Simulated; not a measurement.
A series of calculations on BSiH₂O₂Cl

Part 1: Relaxation

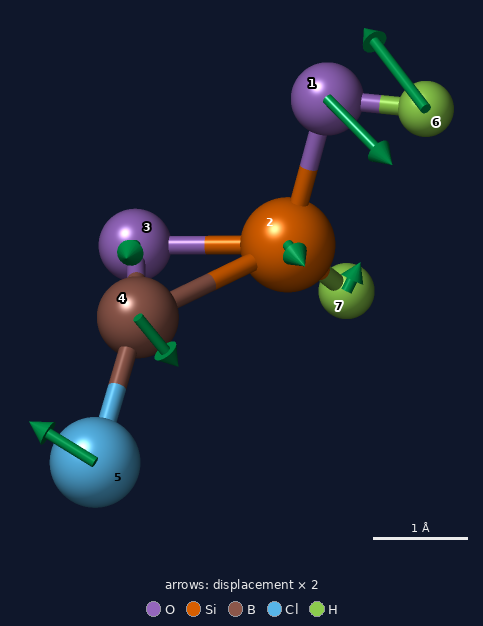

This is a relaxation of BSiH$_{2}$O$_{2}$Cl. The starting structure is drawn; green arrows show the displacements, magnified 2 times. The two geometries are superimposed by the best rigid fit.

A ball-and-stick model, seen from a free direction.

The run was meant to prepare an end point of a later path (torsion) calculation, from a guessed geometry; whether the relaxed structure still is that end point isn't judged here.

Method: RKS B3LYP-D4/6-31G*.

Input
```yaml
crystal:
  periodic: [false, false, false]
  atoms:
    - { symbol: O, position_ang: [-0.1761, 0.7987, 1.6413] }
    - { symbol: Si, position_ang: [-0.5336, 0.045, 0.1396] }
    - { symbol: O, position_ang: [0.2884, -1.3899, 0.0873] }
    - { symbol: B, position_ang: [1.185, -0.5529, -0.8204] }
    - { symbol: Cl, position_ang: [1.9403, -0.4172, -2.4738] }
    - { symbol: H, position_ang: [-0.7401, 1.7028, 1.5685] }
    - { symbol: H, position_ang: [-1.9027, -0.2544, -0.1882] }
basis:
  gaussian: { orbitals: "6-31G*" }
hamiltonian:
  xc: b3lyp
  dispersion: d4
relax:
  f_tol: 0.015
  max_steps: 40
```

Run as
```bash
dft run input.yaml --threads 1 --pin off --max-ram 2048MiB --backend cpu --events-out ev --progress --plain --runs-dir out
```

### Describe the change and its energy.

H6 moves most after the best rigid fit: 0.71 Å. By element the largest moves are H 0.71 Å, O 0.57 Å, Cl 0.42 Å, B 0.38 Å, Si 0.21 Å. Near-neighbour distances that change, for instance: O3–B4 1.526 → 1.346 Å, Si2–B4 2.057 → 1.888 Å, Si2–O3 1.654 → 1.776 Å, O1–H6 1.068 → 0.969 Å. Among the angles between lasting bonds that change: Si2–B4–Cl5 138.4° → 164.6°, Si2–O1–H6 101.6° → 117.2°, O3–B4–Cl5 145.5° → 131.3°. Among other motions, torsion angles change about O1–Si2 by about 85°, O3–B4 by about 60°. Over 16 accepted moves (18 points after the start) the energy falls by 48.8 kcal/mol. Largest force component: 4.9 eV/Å at the start, 0.0058 eV/Å at the end. The line search rejected the trial steps at points 7, 10 of the run, counted from 0.

Part 2: Relaxation

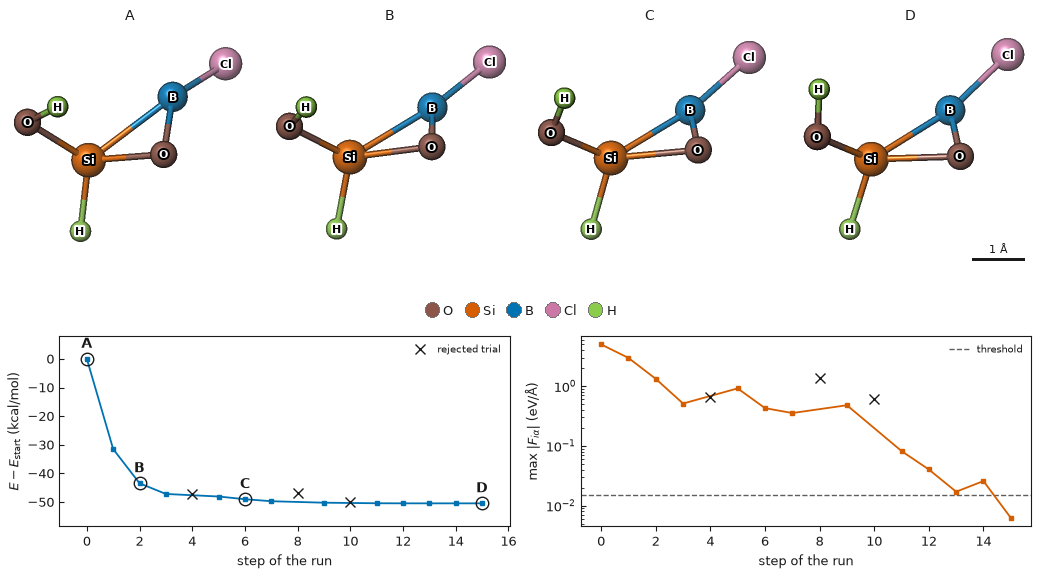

Frames of a relaxation of BSiH₂O₂Cl, marked on the history of the run. Style: ball-and-stick. Shown from a free direction.

The run was meant to prepare an end point of a later path (torsion) calculation, from a guessed geometry; whether the relaxed structure still is that end point isn't judged here.

Computed with RKS B3LYP-D4/6-31G* in the program.

The input:
```yaml
crystal:
  periodic: [false, false, false]
  atoms:
    - { symbol: O, position_ang: [-0.1761, 0.7987, 1.6413] }
    - { symbol: Si, position_ang: [-0.5336, 0.045, 0.1396] }
    - { symbol: O, position_ang: [-1.56546, 1.03745, -0.68965] }
    - { symbol: B, position_ang: [-2.56182, -0.00985, -0.20097] }
    - { symbol: Cl, position_ang: [-3.82851, -1.22369, -0.69568] }
    - { symbol: H, position_ang: [-0.7401, 1.7028, 1.5685] }
    - { symbol: H, position_ang: [0.54296, -0.27234, -0.76142] }
basis:
  gaussian: { orbitals: "6-31G*" }
hamiltonian:
  xc: b3lyp
  dispersion: d4
relax:
  f_tol: 0.015
  max_steps: 40
```

Run as
```bash
dft run input.yaml --threads 1 --pin off --max-ram 2048MiB --backend cpu --events-out ev --progress --plain --runs-dir out
```

> Describe the path.

After 12 accepted moves (15 points after the start) the energy has fallen by 50.5 kcal/mol. Largest force component: 5 eV/Å at the start, 0.0063 eV/Å at the end. The line search rejected the trial steps at points 4, 8, 10 of the run, counted from 0. The atom that moves furthest after the best rigid fit is H6 (0.55 Å). By element the largest moves are H 0.55 Å, O 0.44 Å, B 0.37 Å, Cl 0.36 Å, Si 0.11 Å. Near-neighbour distances that change, for instance: O3–B4 1.526 → 1.348 Å, Si2–B4 2.057 → 1.893 Å, Si2–O3 1.654 → 1.772 Å, O1–H6 1.068 → 0.968 Å. Among the angles between lasting bonds that change: Si2–B4–Cl5 138.4° → 165.6°, O1–Si2–B4 111.2° → 127.4°, Si2–O1–H6 101.6° → 117.0°. Among other motions, torsion angles change about O1–Si2 by about 65°, O3–B4 by about 60°. Cost: 72 s on 1 thread of Arm Neoverse V1, on a shared host, peak memory 0.17 GiB. From step 0 to 2: B4 moves most (0.30 Å), energy −43.4 kcal/mol. From step 2 to 6: H6 moves most (0.21 Å), energy −5.57 kcal/mol. From step 6 to 15: H6 moves most (0.26 Å), energy −1.45 kcal/mol.

Part 3: Path

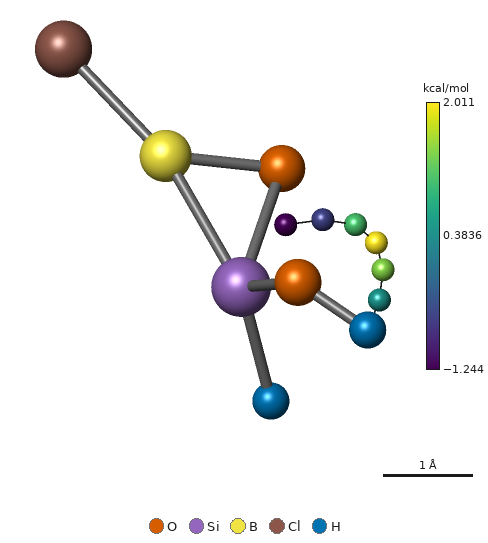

A nudged-elastic-band calculation for BSiH2O2Cl. Images are numbered from 0 (start) to 6 (end). The start is drawn whole; smaller spheres mark the moving atoms (H) in the later images, joined by lines and coloured by the energy of the image relative to the start. A ball-and-stick model, seen from a free direction.

All numbers below come from RKS B3LYP-D4/6-31G* in the program. Run with 5 movable images; climbing image; force threshold 0.03 eV/Å; iteration limit 60; starting path by image-dependent pair potential.

Question: Describe the path and its energy.

Answer: The motion is a rotation about the O–Si bond by about 165°. No bond forms or breaks between the ends. The highest point, image 3, lies 2.01 kcal/mol above the start and 3.25 kcal/mol above the end; the end is at −1.24 kcal/mol relative to the start. The band converged in 8 iterations. The largest component of the band force went from 0.83 to 0.0073 eV/Å. The climbing image converged on the top of the path. Its vibrational analysis gives one imaginary mode (344i cm⁻¹), as a transition state must have.

The run took 2.9 min on 1 thread of Arm Neoverse V1, on a shared host, peak memory 0.17 GiB.
